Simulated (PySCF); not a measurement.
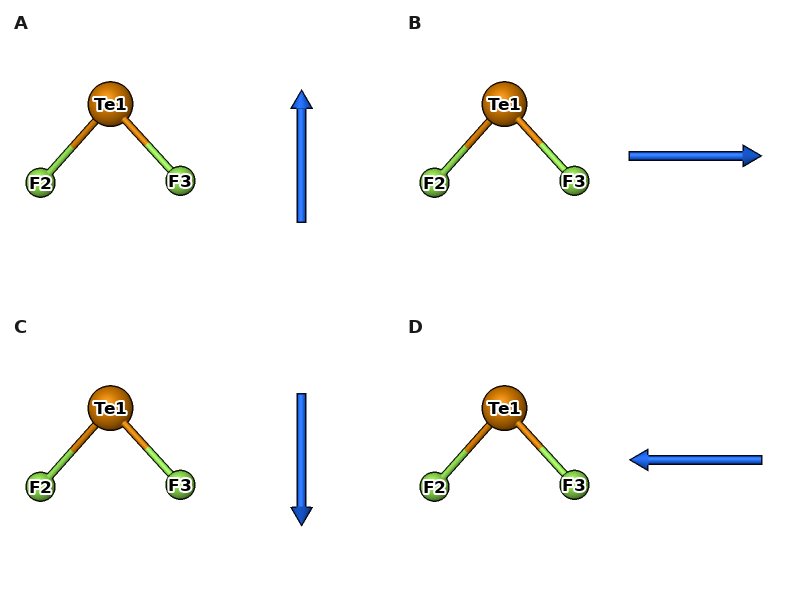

The same molecule four times, each with an arrow. The computed structure is the end point of a PBE0/x2c-TZVP (spin-free X2C) optimisation. Method: RKS-based PBE0, Te x2c-TZVPall, F x2c-TZVPall; spin-free X2C-1e, Gaussian nucleus; density fitting (PySCF 2.14.0).

### Which arrow points along the dipole moment, from the negative to the positive end?

A. The dipole moment is 2.86 D; it points from the side of F2, F3 to the side of Te1 (the outermost atoms at the two ends).

The PySCF run behind this (3 atoms in its input) needed 31 s of wall time on 4 threads (processor not recorded).
